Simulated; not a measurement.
# Cl (sc type): the cost of one run

Program: an electronic-structure code. Level of theory: DFT PBEsol, with the methods named in each step. These are calculated values, not measurements.

1 further run of the same task is left out (set aside as unsound or not needed). Runs told in other sessions of the task aren't counted.

**1. The system as given**

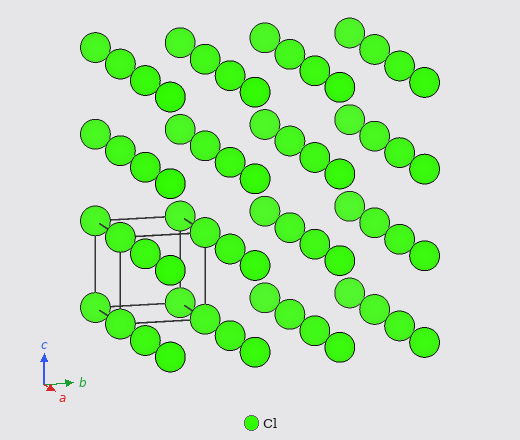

The starting structure, seen slightly off an axis (chlorine green). 3×3×3 cells are drawn. Atoms on the faces are drawn again on the opposite ones.

Structure file:

```cif
data_structure
_symmetry_space_group_name_H-M 'Pm-3m'
_symmetry_Int_Tables_number 221
_cell_length_a 2.7863
_cell_length_b 2.7863
_cell_length_c 2.7863
_cell_angle_alpha 90.000
_cell_angle_beta 90.000
_cell_angle_gamma 90.000
_cell_volume 21.63
loop_
_atom_site_label
_atom_site_type_symbol
_atom_site_symmetry_multiplicity
_atom_site_Wyckoff_symbol
_atom_site_fract_x
_atom_site_fract_y
_atom_site_fract_z
_atom_site_occupancy
Cl1 Cl 1 a 0.00000 0.00000 0.00000 1
```

The file gives the conventional cell by its symmetry; the runs use the cell typed in the input.

Whether this phase is the stable one at these pressures isn't tested.

**2. The reference volume, LAPW**

input.yaml

```yaml
crystal:
  lattice:
    - [2.7863241355, 0.0, 0.0]
    - [0.0, 2.7863241355, 0.0]
    - [0.0, 0.0, 2.7863241355]
  atoms:
    - { symbol: Cl, position: [0.0, 0.0, 0.0] }
kpoints:
  mp_grid: { grid: [15, 15, 15] }
  band_path:
    path:
      - [0.0, 0.0, 0.0]
      - [0.0, 0.5, 0.0]
      - [0.5, 0.5, 0.0]
      - [0.0, 0.0, 0.0]
      - [0.5, 0.5, 0.5]
      - [0.0, 0.5, 0.0]
      - [0.5, 0.5, 0.5]
      - [0.5, 0.5, 0.0]
    npoints: 14
scf:
  occupations: { method: fermi_dirac, width: 0.08 }
hamiltonian:
  xc: pbesol
  pseudopotentials: { kind: all_electron, lapw: { basis_error: 0.001 } }
output:
  forces: true
  stress: true
  eigenvalues: true
  populations: true
  dos: { projected: true, de: 0.2, e_range: [-14, 8] }
```

The run is started by

```
$ dft run input.yaml --threads 1 --pin off --max-ram 2048MiB --backend cpu --events-out ev --progress --plain --runs-dir out
```

Q: Estimate wall time and peak memory on 1 thread of Arm Neoverse V1, shared host.

About 6.3 s, with a peak of 0.24 GiB.
